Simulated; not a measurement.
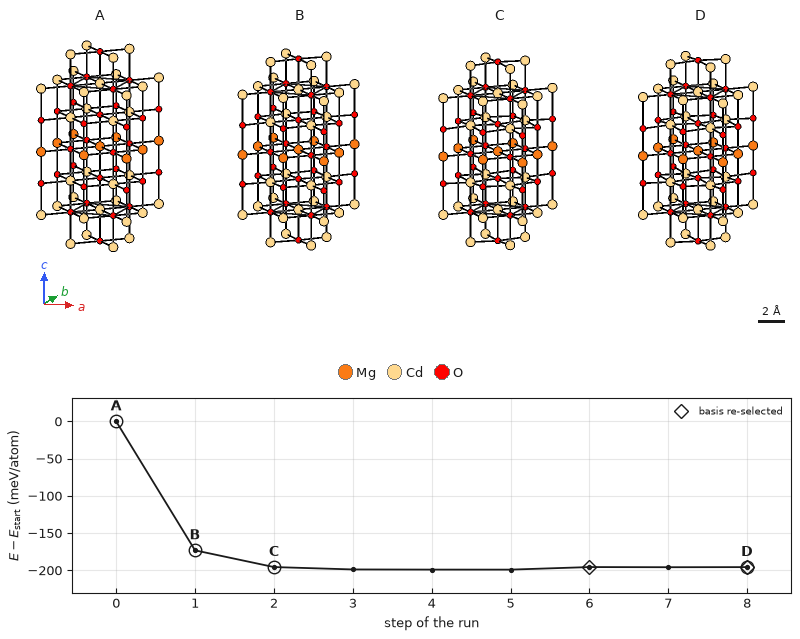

Frames of a relaxation of crystalline MgCd3O4 (a generated structure, set up in P4/mmm) (coarse preliminary run), marked on the history of the run. The picture is a ball-and-stick view of the cell of the calculation, seen slightly off an axis.

Level of theory: DFT PBE, scalar-relativistic, plane waves, PAW. (plane-wave cutoff 420 eV; k-point mesh 6 × 6 × 2; occupations gaussian; smearing width 0.1 eV; no spin polarisation; cell and atoms relaxed; force threshold 0.04 eV/Å; at most 70 steps)

Q: Describe the path.

A: The largest moves relative to the cell, 0.17 Å, are those of O atoms. By element the largest moves are O 0.17 Å, Cd 0.06 Å. Mg stays in place. Cell: a = b 3.538 → 3.309 Å (−6.5 %), c 10.007 → 9.329 Å (−6.8 %). Volume −18.5 %. Among the contacts that change: Mg–O 2.502 → 2.164 Å, Cd–O 2.502 → 2.270 Å, Mg–O 2.502 → 2.340 Å, Cd–O 2.502 → 2.342 Å. Among the angles between lasting bonds that change: Cd–O–Cd 180.0° → 174.8°, O–Cd–O 180.0° → 174.8°, Mg–O–Cd 90.0° → 92.6°. The space group stays P4/mmm (No. 123). The energy falls by 196 meV per atom in 6 accepted moves (8 points after the start). Largest force component: 0.5 eV/Å at the start, 0.00031 eV/Å at the end. Pressure: −16.34 GPa at the start and −0.01 GPa at the end. At 2 points the geometry stayed and the basis and grid were re-selected for the new cell (energy shift of 3.4 meV per atom at most each time). Energy changes below include the shifts from bases selected anew. From step 0 to 1: O atoms move most (0.05 Å), volume −13.9 %, energy −173 meV per atom. From step 1 to 2: O atoms move most (0.12 Å), volume −7.7 %, energy −22.4 meV per atom. From step 2 to 8: volume +2.7 %, energy −0.1 meV per atom.

```csv
step,"E − E(0), meV/atom","largest force component, eV/Å","pressure, GPa","volume, Å³/atom",note
0,0.00,0.4970,-16.34,15.656,
1,-173.07,0.5425,-5.66,13.478,
2,-195.51,0.0265,4.07,12.435,
3,-198.73,0.0888,-0.21,12.826,
4,-198.92,0.0545,0.01,12.812,
5,-198.96,0.0050,0.00,12.811,
6,-195.53,0.0057,-0.46,12.811,"same geometry, new basis"
7,-195.73,0.0004,0.00,12.766,
8,-195.60,0.0003,-0.01,12.766,"same geometry, new basis"
```

Run time: the PBE cell relaxation behind this (8 atoms in its input) took 42 s on one thread of AMD EPYC 7R43 (Zen 3), with a peak memory of 0.49 GiB. The command was `dft run input.yaml --threads 1 --pin off --max-ram 2560MiB --backend cpu --events-out ev --progress --plain --runs-dir out`. The host was shared, and the program was a development build.
